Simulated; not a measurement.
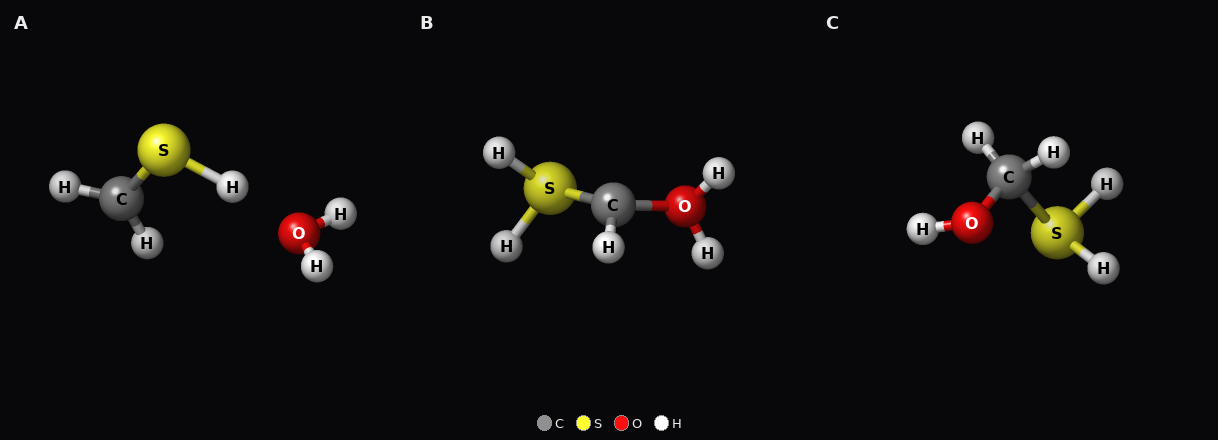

3 stationary structures of one formula. State: charge +1, singlet. Geometries: PBE0-D4/def2-TZVP. Electronic energies: RHF-CCSD(T) (frozen core)/def2-TZVPP, without zero-point energy. No frequency run is at hand to confirm each as a minimum. Each is one conformer, not always the lowest.

**Rank them by energy, lowest first.**

A is lowest (Cs); C lies 0.113 eV above it (C1), B lies 2.825 eV above it (C1).

Run times: 3 timed runs behind this (CCSD(T)/def2-TZVPP) took 32 to 36 s of wall time each, on 2 threads of Arm Neoverse V1 or Intel Xeon Platinum 8259CL. Shared hosts; development build.
